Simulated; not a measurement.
# Geometry relaxation, with input and output: AgBr$_{3}$

- system: AgBr$_{3}$ (Pm-3n, 8 atoms in the cell)
- method: DFT, PBE, plane waves, PAW, no spin polarisation

The structure was made by swapping elements on the sites of another compound; it need not be a known phase. Some settings of this run were made unusual or wrong on purpose. Figures and captions count atoms from 1; the log counts them from 0 in places.

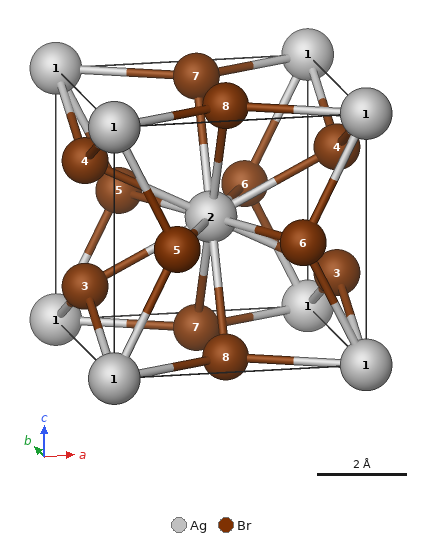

Fig. 1: The structure as given in the input (ball-and-stick view of the cell of the calculation, seen slightly off an axis; atoms are numbered from 1 in the order of the input).

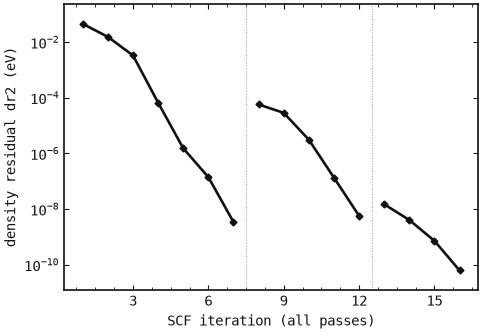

Fig. 2: Convergence of the self-consistent field: density residual dr2 against the SCF iteration. The dotted lines part the SCF passes of the relaxation: geometry steps, rejected trials and re-solves on a re-selected basis. The passes take 7, 5 and 4 iterations.

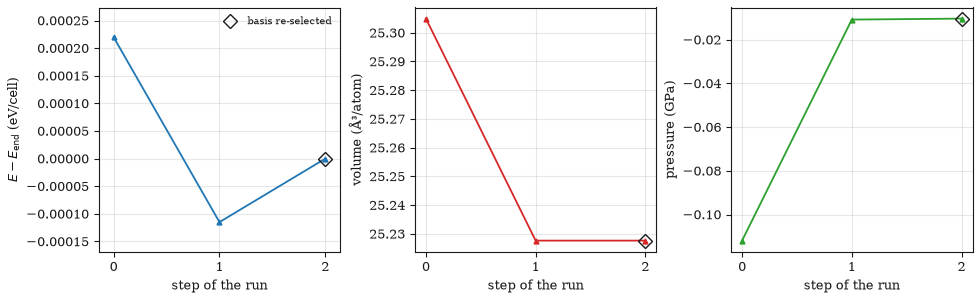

Fig. 3: Progress of the relaxation, step by step (the first geometry is step 0 here and step 1 in the log). No atom moves by more than 0.005 Å relative to the cell. After 1 geometry step the energy has fallen by 0.3 meV per cell of the calculation. All forces vanish by symmetry, so only the cell relaxes. Pressure: −0.11 GPa at the start and −0.01 GPa at the end. A last SCF at the same geometry on a re-selected plane-wave basis shifts the energy by +0.1 meV per cell of the calculation.

These pictures come from the run below.

**Input**
```yaml
crystal:
  lattice:
    - [5.871716455, 0.0, 0.0]
    - [0.0, 5.871716455, 0.0]
    - [0.0, 0.0, 5.871716455]
  atoms:
    - { symbol: Ag, position: [0.0, 0.0, 0.0] }
    - { symbol: Ag, position: [0.5, 0.5, 0.5] }
    - { symbol: Br, position: [0.0, 0.5, 0.25] }
    - { symbol: Br, position: [0.0, 0.5, 0.75] }
    - { symbol: Br, position: [0.25, 0.0, 0.5] }
    - { symbol: Br, position: [0.75, 0.0, 0.5] }
    - { symbol: Br, position: [0.5, 0.75, 0.0] }
    - { symbol: Br, position: [0.5, 0.25, 0.0] }
basis:
  ecutwfc: 420
kpoints:
  mp_grid: { grid: [6, 6, 6] }
hamiltonian:
  xc: pbe
scf:
  occupations: { method: methfessel_paxton, width: 1.0 }
  max_iter: 80
output:
  forces: true
  eigenvalues: true
  stress: true
relax:
  adjacent_minimum: "off"
  f_tol: 0.01
  max_steps: 80
  cell: { stress_tol: 0.05 }
```

Command:
```bash
dft run input.yaml --threads 1 --pin off --max-ram 2560MiB --backend cpu --events-out ev --progress --plain --runs-dir out
```

**The program's output**
```
The last accepted step is kept in [file] (removed where the run ends without a failure and the disk answers)
band count auto-derived: 56 (N_el = 80.0; filled up to band 40; 48 by the electrons, moments and atoms)
Engine: dft, aarch64-unknown-linux-gnu
Pseudopotentials: kind: paw
Pseudopotential: Ag, paw, valence charge 19, recommended cutoff 420 eV (normal), Ag.paw
Pseudopotential: Br, paw, valence charge 7, recommended cutoff 420 eV (normal), Br.paw
Functional definition: PBE
  parameter kappa = 0.804
  parameter beta = 0.06672455060314922
  exchange = pbe_x(kappa = kappa, mu = beta*pi^2/3)
  correlation = pbe_c(beta = beta)
Crystal: 8 atoms, lattice volume = 202.439 Å³
Basis set: ecut = 420 eV, 3911 PW (Γ), exchange–correlation on 80×80×80 points (8 copies of the dense FFT grid, shifted against one another)
Bands: 56, of which v1, the nominal top of the filled ones, is band 40 counted from 1 (39 counted from 0)
Symmetry: 48 space group operations
Space group: Pm-3n (ITA 223), of the structure as read, at distance tolerance 5.9e-5 Å
k-points: 20 of 216
Non-local potential: Ag, projectors of the file, l = 0: 3, l = 1: 2, l = 2: 2, l = 3: 1
Non-local potential: Br, projectors of the file, l = 0: 2, l = 1: 2, l = 2: 2
PAW form: soft (Blöchl's): semilocal exchange-correlation on the pseudo side does not see the compensation charge
PAW one-centre angular grid: Ag, 590 points (default); XC on 64 Gauss nodes
PAW one-centre angular grid: Br, 110 points (default); XC on 64 Gauss nodes
Initial density: superposition of atomic densities (neutral atoms: chi_scale 0, normalization atom), corrected by the library's trained network
Initial wavefunctions: pseudopotential atomic-orbital guess
Functional: x = pbe(κ = 0.804, μ = 0.2195149727645171), c = pbe(β = 0.06672455060314922)
SCF iter   1: F=—  HF=-31878.663383 eV  |F-HF|=—  |Δ(HF+E_count)|=         —  Δρ=3.83e-3  dr2=4.50e-2  ethr=1.77e-3  ⟨swp⟩=9.4  Hψ=5384  notcnv=0
preconditioner: auto → Resta (q_TF=auto, 2.337 Å⁻¹)  ε∞=4.3  [insulator: Δε(μ)=0.824 eV  Ē_g=11.439 eV  σ=1.000 eV  W_gap=0.58  n_scr=32 (ndim 8)  ℏωp=20.9 eV  f_vac=0.000  D(μ)=5.82/eV (n_scr^D=32)  ε∞_Penn≈4.3]
SCF iter   2: F=—  HF=-31878.659863 eV  |F-HF|=—  |Δ(HF+E_count)|=   3.52e-3  S|Δr|=    0.00e0  Δρ=1.83e-3  dr2=1.53e-2  ethr=5.62e-5  ⟨swp⟩=2.3  Hψ=1699  notcnv=0
SCF iter   3: F=—  HF=-31878.655275 eV  |F-HF|=—  |Δ(HF+E_count)|=   4.59e-3  S|Δr|=    0.00e0  Δρ=8.21e-4  dr2=3.29e-3  ethr=1.92e-5  ⟨swp⟩=2.4  Hψ=1290  notcnv=0
SCF iter   4: F=—  HF=-31878.654090 eV  |F-HF|=—  |Δ(HF+E_count)|=   1.19e-3  S|Δr|=    0.00e0  Δρ=1.54e-4  dr2=6.58e-5  ethr=4.11e-6  ⟨swp⟩=2.0  Hψ=1415  notcnv=0
SCF iter   5: F=—  HF=-31878.654064 eV  |F-HF|=—  |Δ(HF+E_count)|=   2.58e-5  S|Δr|=    0.00e0  Δρ=3.41e-5  dr2=1.51e-6  ethr=8.22e-8  ⟨swp⟩=2.2  Hψ=1661  notcnv=0
SCF iter   6: F=—  HF=-31878.654064 eV  |F-HF|=—  |Δ(HF+E_count)|=   3.20e-7  S|Δr|=    0.00e0  Δρ=8.05e-6  dr2=1.39e-7  ethr=1.89e-9  ⟨swp⟩=2.6  Hψ=1778  notcnv=0
SCF iter   7: F=-31878.654065 eV  HF=-31878.654065 eV  |F-HF|=3.41e-9  |Δ(HF+E_count)|=   3.76e-8  S|Δr|=    0.00e0  Δρ=1.39e-6  dr2=3.37e-9  ethr=1.25e-10  ⟨swp⟩=11.7  Hψ=5423  notcnv=0
SCF 1 converged in 7 iterations: F = -31878.654065 eV  dr2 = 3.37e-9
  greatest PAW one-centre occupation: 1.000 electrons in one spin orbital (limit 2), on the Ag atom at site 1 (counted from 0), in its partial waves of l = 0
relax step   1: F+E_penalty+E_count = -31878.65406452 eV  Δ(F+E_penalty+E_count) = +0.000e0 eV  max|allowed force component| = 4.048e-17 eV/Å  Δτ_max = 0.0000 Å  P = -0.112 GPa  Ω = 202.439 Å³  (7 SCF iters, dr2 threshold 1.00e-7 eV, accepted)
Crystal: 8 atoms, lattice volume = 201.821 Å³
Initial density: handed on by an earlier stage of this run
Initial wavefunctions: those handed on with the density
iter 1 solved again at ethr=1.34e-7 eV; its pass at ethr=3.10e-3 eV (dr2=1.07e-4 eV) is discarded
SCF iter   1: F=—  HF=-31878.654472 eV  |F-HF|=—  |Δ(HF+E_count)|=         —  Δρ=1.18e-4  dr2=5.69e-5  ethr=1.34e-7  ⟨swp⟩=3.0  Hψ=4741  notcnv=0
preconditioner: auto → Resta (q_TF=auto, 2.338 Å⁻¹)  ε∞=4.4  [insulator: Δε(μ)=0.822 eV  Ē_g=11.411 eV  σ=1.000 eV  W_gap=0.58  n_scr=32 (ndim 8)  ℏωp=20.9 eV  f_vac=0.000  D(μ)=5.91/eV (n_scr^D=32)  ε∞_Penn≈4.4]
SCF iter   2: F=—  HF=-31878.654424 eV  |F-HF|=—  |Δ(HF+E_count)|=   4.79e-5  S|Δr|=    0.00e0  Δρ=7.27e-5  dr2=2.84e-5  ethr=7.12e-8  ⟨swp⟩=1.0  Hψ=1120  notcnv=0
SCF iter   3: F=—  HF=-31878.654401 eV  |F-HF|=—  |Δ(HF+E_count)|=   2.34e-5  S|Δr|=    0.00e0  Δρ=2.39e-5  dr2=3.07e-6  ethr=3.55e-8  ⟨swp⟩=2.6  Hψ=1701  notcnv=0
SCF iter   4: F=—  HF=-31878.654400 eV  |F-HF|=—  |Δ(HF+E_count)|=   1.24e-6  S|Δr|=    0.00e0  Δρ=8.35e-6  dr2=1.33e-7  ethr=3.84e-9  ⟨swp⟩=2.1  Hψ=1440  notcnv=0
SCF iter   5: F=-31878.654400 eV  HF=-31878.654400 eV  |F-HF|=1.02e-10  |Δ(HF+E_count)|=   3.27e-8  S|Δr|=    0.00e0  Δρ=1.86e-6  dr2=5.64e-9  ethr=3.92e-11  ⟨swp⟩=6.0  Hψ=4320  notcnv=0
SCF 2 converged in 5 iterations: F = -31878.654400 eV  dr2 = 5.64e-9
relax step   2: F+E_penalty+E_count = -31878.65439973 eV  Δ(F+E_penalty+E_count) = -3.352e-4 eV  max|allowed force component| = 5.363e-17 eV/Å  Δτ_max = 0.0000 Å  P = -0.011 GPa  Ω = 201.821 Å³  energy of the carried Pulay correction = +9.762e-5 eV  (5 SCF iters, dr2 threshold 3.13e-8 eV, accepted)
Initial wavefunctions: pseudopotential atomic-orbital guess (no wavefunctions were taken with the density)
iter 1 solved again at ethr=5.18e-7 eV; its pass at ethr=3.10e-3 eV (dr2=4.14e-4 eV) is discarded
SCF iter   1: F=—  HF=-31878.654332 eV  |F-HF|=—  |Δ(HF+E_count)|=         —  Δρ=5.49e-6  dr2=1.47e-8  ethr=5.18e-7  ⟨swp⟩=4.8  Hψ=8910  notcnv=0
eigensolver tolerance schedule: the retry pair's looser diagonalisation over-reported the residual by 28127.78 of it (diagonalisation noise at an unbounded share of the residual, at the tolerance the schedule requests for it); recorded, not acted on — ethr = c·dr2/N_el stays at c = 1.0e-1
preconditioner: auto → Resta (q_TF=auto, 2.338 Å⁻¹)  ε∞=4.4  [insulator: Δε(μ)=0.820 eV  Ē_g=11.410 eV  σ=1.000 eV  W_gap=0.58  n_scr=32 (ndim 8)  ℏωp=20.9 eV  f_vac=0.000  D(μ)=5.92/eV (n_scr^D=32)  ε∞_Penn≈4.4]
SCF iter   2: F=—  HF=-31878.654285 eV  |F-HF|=—  |Δ(HF+E_count)|=   4.69e-5  S|Δr|=    0.00e0  Δρ=2.62e-6  dr2=4.00e-9  ethr=1.84e-11  ⟨swp⟩=3.9  Hψ=2982  notcnv=0
SCF iter   3: F=—  HF=-31878.654285 eV  |F-HF|=—  |Δ(HF+E_count)|=   4.39e-9  S|Δr|=    0.00e0  Δρ=8.82e-7  dr2=7.11e-10  ethr=5.00e-12  ⟨swp⟩=2.0  Hψ=1921  notcnv=0
SCF iter   4: F=-31878.654285 eV  HF=-31878.654285 eV  |F-HF|=1.09e-11  |Δ(HF+E_count)|=  5.64e-10  S|Δr|=    0.00e0  Δρ=1.92e-7  dr2=6.14e-11  ethr=1.00e-12  ⟨swp⟩=6.0  Hψ=5102  notcnv=0
SCF 3 converged in 4 iterations: F = -31878.654285 eV  dr2 = 6.14e-11
relax step   3: F+E_penalty+E_count = -31878.65428522 eV  Δ(F+E_penalty+E_count) = +1.145e-4 eV  max|allowed force component| = 5.190e-17 eV/Å  Δτ_max = 0.0000 Å  P = -0.010 GPa  Ω = 201.821 Å³  stress off target by 1.04e-2 GPa  SCF on the basis re-selected at this cell (its energy is not comparable with the rows above)  (4 SCF iters)
basis re-selected at this cell: Δ(F+E_penalty+E_count) = +1.145e-4 eV, ΔP = +0.000 GPa vs the last step (what re-selecting the basis moved, of the pressure what is left beyond the Pulay correction that the steps carried, after the strain that the cell walked since its last selection, with what the two solves' SCF thresholds leave and, on support functions, any second-order correction that the steps lacked; it is no measure of the basis error at this ecutwfc). This SCF's stress stands 1.04e-2 GPa from its target on what of the cell is left free (relax.cell.stress_tol is 5.00e-2 GPa) and its largest allowed force component is 5.19e-17 eV/Å (relax.f_tol is 1.00e-2 eV/Å): within both
SCF converged after 4 iterations
Stability not checked: this state was not tested for a lower state beside it, because cold or Methfessel-Paxton smearing, or corrected tetrahedra, fill the levels in a way that the test cannot read (fill_not_monotonic; see scf.lower_state_search)
Free energy (F): -31878.654285 eV
Harris-Foulkes:  -31878.654285 eV  (|F-HF|=1.09e-11)
Internal energy: -31878.869224 eV  (E = F + TS)
E sigma→0 (E₀):  -31878.708020 eV
Entropy (-TS):   0.214939 eV (26.867 meV/atom)
Fermi energy:    5.821421 eV
--- Per-component energies (eV) ---
  E_band       = -817.323284
  E_kinetic    = 1845.956856
  E_local      = -8011.779291  (includes V_loc(G=0)·N_el)
  E_nonlocal   = 590.598390
  E_hartree    = 3368.904497
  E_xc         = -1942.549695
  E_vxc        = -1073.072758  (∫ρ·V_xc dr)
  E_paw        = -21293.781888  (= ΣΔE_a)
  E_vpaw       = -906.835494  (= ΣTr[D̂ρ^β])
  E_aug_tail   = 0.000620  (compensation charges beyond the density's cutoff)
  E_ewald      = -6436.218713
  E_smearing   = 0.214939  (= −TS)
  E_closure    = 0.000000  (closes the sum)
  Σ components = -31878.654285   (vs F -31878.654285, Δ=0.00e0)
--- Forces (eV/Å), atoms counted from 1 ---
  atom   1  Ag    -0.00000000    -0.00000000     0.00000000
  atom   2  Ag     0.00000000     0.00000000    -0.00000000
  atom   3  Br    -0.00000000     0.00000000     0.00000000
  atom   4  Br     0.00000000    -0.00000000    -0.00000000
  atom   5  Br    -0.00000000     0.00000000     0.00000000
  atom   6  Br     0.00000000    -0.00000000    -0.00000000
  atom   7  Br    -0.00000000    -0.00000000    -0.00000000
  atom   8  Br     0.00000000    -0.00000000     0.00000000
  max |Σ_I F_I| component: 3.82e-17 eV/Å
--- Stress (GPa, compression-positive) ---
       -0.010356       0.000000      -0.000000
        0.000000      -0.010356      -0.000000
       -0.000000      -0.000000      -0.010356
  P = ⅓ Tr σ = -0.0104 GPa (-0.104 kbar)
--- Band table (eV; the first three rows and the last of 20) ---
  k-point 0: bands = ["-83.9567", "-83.9567", "-47.4923", "-47.4923", "-47.4923", "-47.4923", "-47.4923", "-47.4923", "-9.4071", "-8.6141", "-8.6141", "-7.5653", "-7.5653", "-7.5653", "0.9621", "0.9621", "1.4844", "2.1067", "2.1067", "2.1067", "2.8430", "2.8430", "2.8430", "3.3402", "3.3402", "3.3402", "3.6149", "3.6149", "3.8668", "3.8668", "4.4392", "4.4392", "4.4392", "4.9775", "4.9775", "4.9775", "5.4236", "5.4236", "5.4236", "7.1633", "7.1633", "7.1633", "7.3827", "8.1821", "12.2226", "12.2226", "12.2226", "12.7695", "12.7695", "12.7695", "14.3616", "15.7260", "15.7260", "16.3436", "16.7340", "16.7340"]
  k-point 1: bands = ["-83.9567", "-83.9567", "-47.4924", "-47.4923", "-47.4923", "-47.4923", "-47.4923", "-47.4923", "-9.3534", "-8.6648", "-8.5629", "-7.6635", "-7.5651", "-7.5651", "0.9854", "1.0347", "1.5856", "2.0332", "2.0332", "2.3256", "2.8793", "2.9877", "2.9877", "3.3115", "3.3799", "3.3799", "3.4249", "3.6368", "3.7566", "3.8836", "4.2743", "4.2743", "4.4493", "4.9936", "5.1095", "5.1095", "5.2875", "5.2875", "5.3749", "6.5261", "7.1701", "7.1701", "7.8478", "8.1427", "12.2192", "12.4509", "12.4509", "12.6298", "12.9270", "12.9270", "14.5775", "15.5451", "16.0532", "16.0532", "16.1656", "16.1767"]
  k-point 2: bands = ["-83.9567", "-83.9567", "-47.4924", "-47.4923", "-47.4923", "-47.4923", "-47.4923", "-47.4923", "-9.2057", "-8.8060", "-8.4136", "-7.9043", "-7.5649", "-7.5649", "1.0162", "1.0233", "1.9257", "1.9257", "2.2856", "2.6175", "2.9772", "3.0047", "3.2287", "3.2752", "3.2752", "3.4947", "3.4947", "3.6738", "3.7310", "3.9869", "3.9869", "4.0062", "4.3133", "4.9911", "4.9911", "5.0450", "5.2594", "5.2954", "5.2954", "5.3059", "7.1766", "7.1766", "8.1916", "8.4830", "11.6462", "12.9751", "12.9751", "13.2092", "13.3006", "13.3006", "14.8035", "15.1532", "15.4487", "15.4487", "16.0998", "16.3307"]
  k-point 19: bands = ["-83.9567", "-83.9567", "-47.4923", "-47.4923", "-47.4923", "-47.4923", "-47.4923", "-47.4923", "-8.3100", "-8.3100", "-8.3100", "-8.3100", "-8.3100", "-8.3100", "1.6442", "1.6442", "3.1155", "3.1155", "3.1155", "3.1155", "3.1868", "3.1868", "3.1868", "3.1868", "3.1868", "3.1868", "3.4147", "3.4147", "3.4147", "3.4147", "3.4147", "3.4147", "4.7419", "4.7419", "4.7419", "4.7419", "4.7419", "4.7419", "5.3677", "5.3677", "5.3677", "5.3677", "9.9556", "9.9556", "12.6344", "12.6344", "12.6344", "12.6344", "12.6344", "12.6344", "15.8450", "15.8450", "15.8450", "15.8450", "15.8450", "15.8450"]
--- Relaxed structure (2 steps of the walk, 2 accepted, 1 SCFs on fresh bases) ---
  F+E_penalty+E_count = -31878.65428522 eV   max|allowed force component| = 5.190e-17 eV/Å   (the final SCF, on the basis selected at the relaxed cell)
  cell:  # Å, volume = 201.8210 Å³
    - [5.865730716256807, -1.6049416203226965e-35, -1.6049416203226965e-35]
    - [-1.6049416203226965e-35, 5.865730716256807, 0.0]
    - [0.0, 0.0, 5.865730716256807]
  atoms:
    - { symbol: Ag, position: [5.36418601617113e-35, 7.175025881502787e-36, -2.9041771425130317e-36] }
    - { symbol: Ag, position: [0.49999999999999994, 0.49999999999999994, 0.49999999999999994] }
    - { symbol: Br, position: [-9.6692015450728e-35, 0.49999999999999994, 0.24999999999999997] }
    - { symbol: Br, position: [-9.6692015450728e-35, 0.49999999999999994, 0.75] }
    - { symbol: Br, position: [0.24999999999999997, 5.090851696875785e-35, 0.49999999999999994] }
    - { symbol: Br, position: [0.75, 1.1650875359964045e-34, 0.49999999999999994] }
    - { symbol: Br, position: [0.49999999999999994, 0.75, -4.2708487389897526e-36] }
    - { symbol: Br, position: [0.49999999999999994, 0.24999999999999997, 1.3495882015207622e-35] }
```

**Trajectory as extended XYZ (Å, eV, eV/Å), 3 frames, from step=1 to step=3**
```
8
Lattice="5.8717 0.0000 0.0000 0.0000 5.8717 0.0000 0.0000 0.0000 5.8717" Properties=species:S:1:pos:R:3:forces:R:3 step=1 energy=-31878.65406 pressure_GPa=-0.11
Ag    0.0000    0.0000    0.0000    0.0000   0.0000   0.0000
Ag    2.9359    2.9359    2.9359    0.0000   0.0000   0.0000
Br    0.0000    2.9359    1.4679    0.0000   0.0000   0.0000
Br    0.0000    2.9359    4.4038    0.0000   0.0000   0.0000
Br    1.4679    0.0000    2.9359    0.0000   0.0000   0.0000
Br    4.4038    0.0000    2.9359    0.0000   0.0000   0.0000
Br    2.9359    4.4038    0.0000    0.0000   0.0000   0.0000
Br    2.9359    1.4679    0.0000    0.0000   0.0000   0.0000
8
Lattice="5.8657 0.0000 0.0000 0.0000 5.8657 0.0000 0.0000 0.0000 5.8657" Properties=species:S:1:pos:R:3:forces:R:3 step=2 energy=-31878.65440 pressure_GPa=-0.01
Ag    0.0000    0.0000    0.0000    0.0000   0.0000   0.0000
Ag    2.9329    2.9329    2.9329    0.0000   0.0000   0.0000
Br    0.0000    2.9329    1.4664    0.0000   0.0000   0.0000
Br    0.0000    2.9329    4.3993    0.0000   0.0000   0.0000
Br    1.4664    0.0000    2.9329    0.0000   0.0000   0.0000
Br    4.3993    0.0000    2.9329    0.0000   0.0000   0.0000
Br    2.9329    4.3993    0.0000    0.0000   0.0000   0.0000
Br    2.9329    1.4664    0.0000    0.0000   0.0000   0.0000
8
Lattice="5.8657 0.0000 0.0000 0.0000 5.8657 0.0000 0.0000 0.0000 5.8657" Properties=species:S:1:pos:R:3:forces:R:3 step=3 energy=-31878.65429 pressure_GPa=-0.01
Ag    0.0000    0.0000    0.0000    0.0000   0.0000   0.0000
Ag    2.9329    2.9329    2.9329    0.0000   0.0000   0.0000
Br    0.0000    2.9329    1.4664    0.0000   0.0000   0.0000
Br    0.0000    2.9329    4.3993    0.0000   0.0000   0.0000
Br    1.4664    0.0000    2.9329    0.0000   0.0000   0.0000
Br    4.3993    0.0000    2.9329    0.0000   0.0000   0.0000
Br    2.9329    4.3993    0.0000    0.0000   0.0000   0.0000
Br    2.9329    1.4664    0.0000    0.0000   0.0000   0.0000
```

**Outcome**

- outcome: converged
- space group (tolerance 0.01 Å): Pm-3n (223)
- electrons treated: 80
- free energy: −31878.6543 eV
- Fermi energy: 5.821 eV
- gap on the k-point mesh: none (metallic)
- pressure: −0.01 GPa
- final volume: 201.82 Å³
- largest force (length of the vector) at the end: under 0.001 eV/Å
- final cell: a = 5.866 Å, b = 5.866 Å, c = 5.866 Å, α = 90.00°, β = 90.00°, γ = 90.00°
- hardware: 1 thread of Arm Neoverse V1, 24 GiB of memory available, shared host
- wall time: 44 s
- peak memory: 0.49 GiB

The input was spoiled on purpose: a smearing of electronvolts (`scf.occupations`). So wide a smearing fills empty bands and washes out gaps and moments. The run converged all the same; its numbers are those of the faulty input and shouldn't be used.
